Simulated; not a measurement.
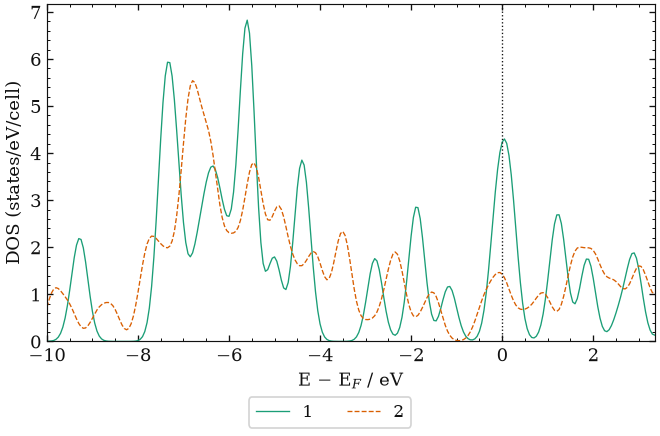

Densities of states of two runs on Si2Ag, space group P6/mmm (No. 191), 3 atoms in the cell, each from its own Fermi level, built from the levels of each run's k mesh with Gaussians 0.4 eV wide, which blur the band edges.

Base run: DFT with PBE, PAW plane waves, no spin polarisation, 6×6×5 k mesh, 420 eV cutoff.

The second run changes kpoints.mp_grid.grid from [6, 6, 5] to [2, 2, 2] and hamiltonian.xc from pbe to pbesol.

### Which curve is the changed run?

Curve 1. Both runs have no gap on their mesh. The coarser mesh has fewer levels, so its curve breaks up into taller, sparser peaks. The changed setting is too loose to trust, so the base run is the one to use.

On the base run: The structure was built from a prototype or by substitution, so it need not be a known phase.

Cost: of two timed runs behind this (inputs of 3 atoms), the shorter needed 0.89 s of wall time and the longer 1 s, on one thread of Arm Neoverse V2. The hosts were shared with other jobs. The program was a development build.
